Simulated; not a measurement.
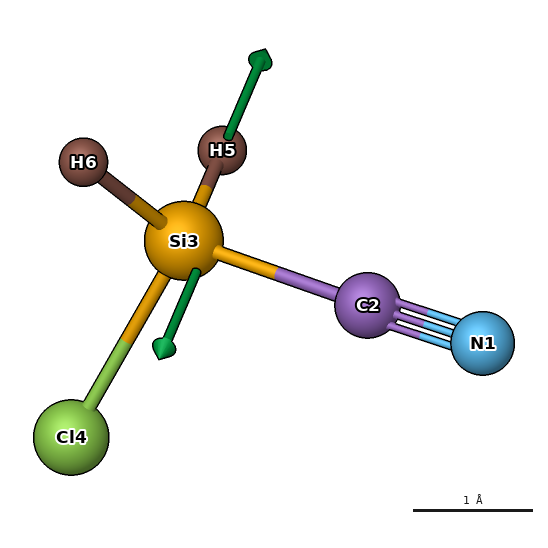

Arrows show the forces on the atoms, 0.2 Å of arrow for 1 eV/Å; forces under a tenth of the largest aren't drawn. Level of theory: PBE0-D4/def2-TZVP.

### Which bond do the forces act along most?

Si3–H5, now 1.268 Å: the forces push its atoms apart, so a first step downhill lengthens it.

List the force components in the frame of the picture (x right, y up, z towards the viewer), in eV/Å.

| atom | Fx | Fy | Fz |
| --- | --- | --- | --- |
| N1 | 0.00 | 0.00 | 0.00 |
| C2 | 0.01 | 0.00 | 0.00 |
| Si3 | −1.60 | −3.74 | 4.73 |
| Cl4 | 0.00 | 0.00 | 0.00 |
| H5 | 1.59 | 3.74 | −4.73 |
| H6 | 0.00 | 0.00 | 0.00 |

Cost: the run behind this (6 atoms in its input) took 10 s of wall time on 2 threads of Arm Neoverse V2. The host was shared, so the time is rough. The program was a development build.
